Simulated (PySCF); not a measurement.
## C7H20InN: excited-state calculation

The run: excited-state calculation of C7H20InN (In(NH2Me)Et3). Method and program: TDDFT B3LYP/def2-SVPD, vertical, gas phase, core orbitals frozen in the response (PySCF 2.14.0).

The geometry comes from this level: PBE0-D3(BJ)/def2-SVP. It belongs to a series of runs on one base structure; here: donor: NH3 to NH2Me.

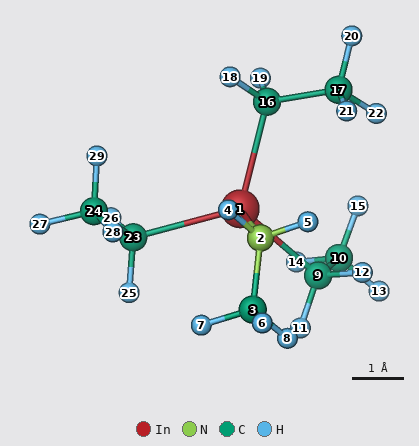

Fig. 1: The structure as given in the input (ball-and-stick view, seen at a tilt; atoms are numbered from 1 in the order of the input). Sticks mark near contacts. Bond lengths as drawn: C–C 1.52 to 1.53 Å, C–H 1.10 to 1.11 Å, C–In 2.20 Å, C–N 1.46 Å, H–N 1.02 Å and In–N 2.41 Å.

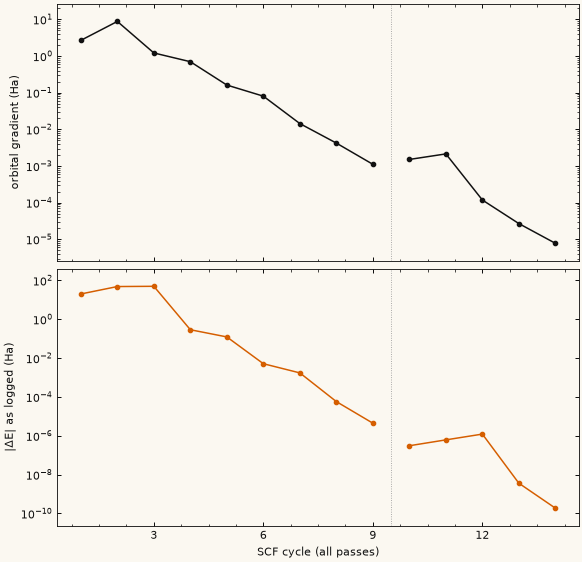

Fig. 2: Convergence of the self-consistent field: orbital gradient and size of the energy change against the SCF cycle. The dotted line marks the change from a coarse to the final integration grid. The first 9 cycles use a coarse grid, the final grid takes over at cycle 10, and the field converges after 14 cycles in all.

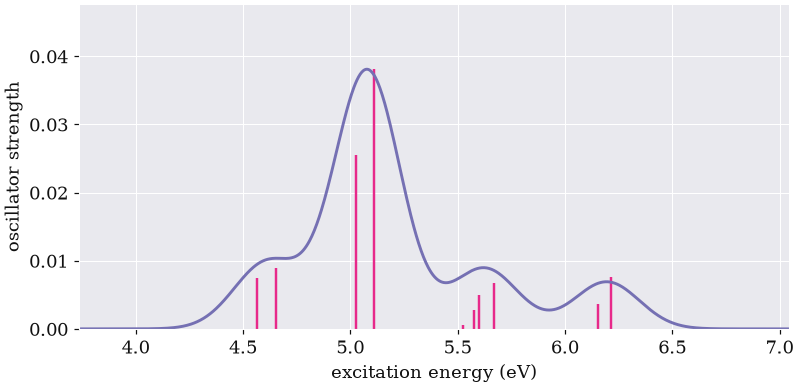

Fig. 3: Computed excitations as sticks (degenerate states added up, dark ones marked on the axis), with a Gaussian envelope of 0.35 eV full width at half maximum, scaled to the tallest. Of the 10 states the lowest lies at 4.57 eV (f = 0.008); the strongest line is at 5.11 eV, or 243 nm (f = 0.038).

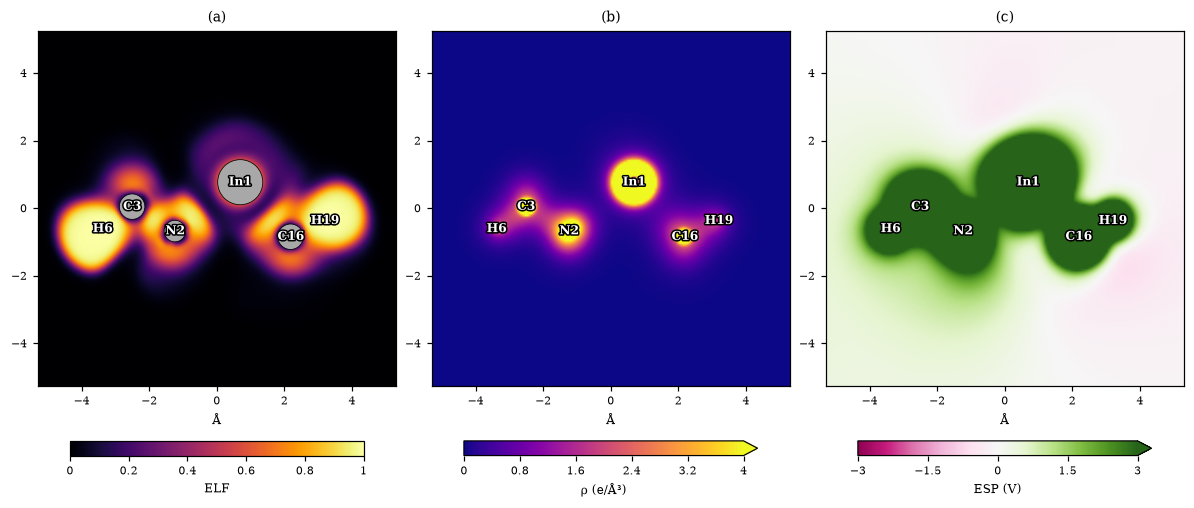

Fig. 4: (a) electron localisation function; (b) total electron density; (c) electrostatic potential on the plane of atoms In1, N2 and C3. Grey discs, where drawn, cover atomic cores. Atoms in the plane: In, N, C and H. C–N (1.46 Å): ρ is about 1.9 e/Å³ halfway; the ELF peaks at about 0.95 between the atoms (localised, shared-pair bonding). C–In (2.20 Å): ρ at the midpoint is about 0.6 e/Å³; the ELF peaks at about 0.90 in the valence shell of C, 0.7 Å from its nucleus, and drops to about 0.15 between the two atoms.

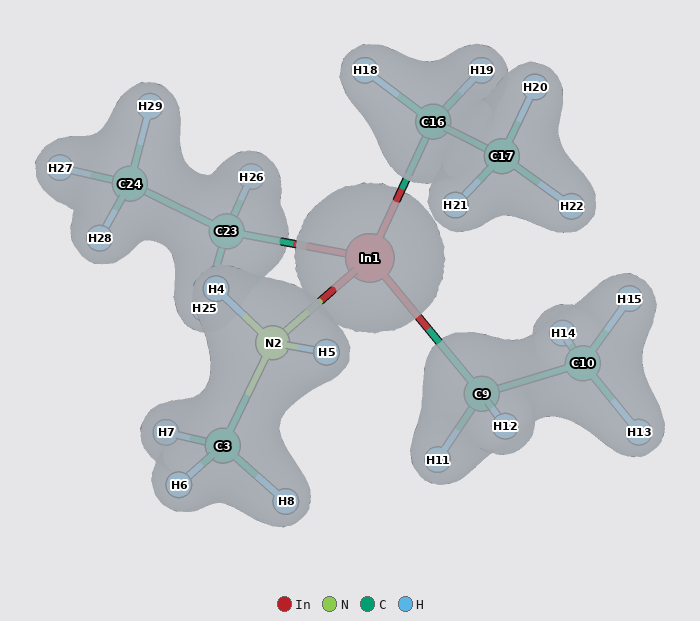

Fig. 5: Isosurface of the total electron density at 0.8 e/Å³ (grey), seen at an oblique angle. At this value the surface falls into five separate pieces. It is pinched off along the C–In (2.20 Å) and In–N (2.41 Å) contacts. On the grid the lowest density along these lines, outside the cores, is 1.8 e/Å³ (C–N, 1.46 Å), 1.6 e/Å³ (C–C, 1.52 Å), 0.61 e/Å³ (C–In, 2.20 Å) and 0.32 e/Å³ (In–N, 2.41 Å).

The input and output of the run follow.

**Input file**
```
{"job": {"kind": "uv", "xc": "B3LYP", "basis": "def2-SVPD", "ip": false, "nstates": 10}, "charge": 0, "multiplicity": 1}
In    -0.079300    -0.095480    -0.547667
N     -0.185231    -0.025980     1.863909
C      0.440158    -1.176169     2.506225
H     -1.168979     0.049822     2.121864
H      0.256473     0.845383     2.155004
H      0.398088    -1.143713     3.608333
H     -0.055541    -2.096152     2.165041
H      1.493187    -1.236155     2.197542
C      2.116401    -0.198305    -0.672972
C      2.681841     0.176108    -2.039622
H      2.446407    -1.212322    -0.388833
H      2.521951     0.481596     0.098340
H      3.786273     0.145549    -2.069830
H      2.326182    -0.503550    -2.832014
H      2.384034     1.194182    -2.341926
C     -0.989341     1.884198    -0.870586
C     -0.231104     3.028992    -0.208781
H     -2.037614     1.859749    -0.525758
H     -1.042842     2.047641    -1.960737
H     -0.683470     4.018900    -0.402358
H     -0.189759     2.923093     0.890509
H      0.814755     3.083094    -0.554325
C     -1.332615    -1.889621    -0.769485
C     -2.605058    -1.865981     0.069952
H     -0.729793    -2.783895    -0.536093
H     -1.591409    -1.979112    -1.838556
H     -3.242856    -2.754854    -0.087503
H     -2.390648    -1.834668     1.153481
H     -3.229709    -0.984560    -0.152624
```

The first line tells a small driver script what to run in PySCF; the rest is the geometry in Å.

Launched with:
```bash
OMP_NUM_THREADS=2 python <driver script> task.json out
```

**Log**
```
coarse grid: 98912 points
cycle   1  E = -521.6667289542  dE = -2.019e+01  |g| = 2.688e+00  |ddm| = 3.042e+01
cycle   2  E = -472.9384649902  dE =  4.873e+01  |g| = 8.825e+00  |ddm| = 2.613e+02
cycle   3  E = -523.0826975613  dE = -5.014e+01  |g| = 1.218e+00  |ddm| = 2.610e+02
cycle   4  E = -523.3731935707  dE = -2.905e-01  |g| = 7.025e-01  |ddm| = 7.376e+00
cycle   5  E = -523.4970199391  dE = -1.238e-01  |g| = 1.621e-01  |ddm| = 1.301e+00
cycle   6  E = -523.5021878834  dE = -5.168e-03  |g| = 8.063e-02  |ddm| = 3.574e-01
cycle   7  E = -523.5039257333  dE = -1.738e-03  |g| = 1.441e-02  |ddm| = 1.381e-01
cycle   8  E = -523.5039835614  dE = -5.783e-05  |g| = 4.229e-03  |ddm| = 3.512e-02
cycle   9  E = -523.5039880301  dE = -4.469e-06  |g| = 1.116e-03  |ddm| = 1.105e-02
final grid: 210936 points
cycle  10  E = -523.5040222325  dE = -3.085e-07  |g| = 1.515e-03  |ddm| = 2.751e-02
cycle  11  E = -523.5040216139  dE =  6.185e-07  |g| = 2.146e-03  |ddm| = 5.160e-03
cycle  12  E = -523.5040228404  dE = -1.227e-06  |g| = 1.185e-04  |ddm| = 3.040e-03
cycle  13  E = -523.5040228441  dE = -3.614e-09  |g| = 2.693e-05  |ddm| = 2.172e-04
cycle  14  E = -523.5040228442  dE = -1.878e-10  |g| = 7.807e-06  |ddm| = 6.166e-05
converged SCF energy = -523.5040228442

Static polarisability (au): isotropic 139.509, principal 127.187 138.560 152.781

Singlet excitations
state   eV       nm        f      main configurations
  1   4.5668    271.5   0.00752   H->L 0.95
  2   4.6541    266.4   0.00891   H-1->L 0.95
  3   5.0265    246.7   0.02546   H->L+1 0.96
  4   5.1116    242.6   0.03809   H-1->L+1 0.96
  5   5.5268    224.3   0.00050   H->L+2 0.93
  6   5.5754    222.4   0.00274   H-1->L+2 0.92
  7   5.6006    221.4   0.00493   H->L+3 0.95
  8   5.6679    218.7   0.00675   H-1->L+3 0.93
  9   6.1529    201.5   0.00369   H->L+4 0.85
 10   6.2140    199.5   0.00763   H-1->L+4 0.62, H->L+5 0.19, H-1->L+5 0.09

Triplet excitations (Tamm-Dancoff, eV): 4.4710 4.5552 4.7894 4.8523
```

**Key numbers**

| quantity | value |
| --- | --- |
| outcome | converged |
| total energy | −523.504023 hartree |
| HOMO | −5.75 eV |
| LUMO | −0.47 eV |
| dipole moment | 3.82 D |
| mean polarisability | 139.51 a.u. |
| lowest singlet excitation | 4.57 eV |
| hardware | 2 CPU threads, shared host |
| wall time | 80 s (CPU time 3 min) |
| peak memory | 2.3 GiB |

**Notes**

Spin–orbit coupling is left out, which matters for the heavy atoms.

Hardware: 2 threads of Intel Xeon 6975P-C. The machine was shared with other jobs.
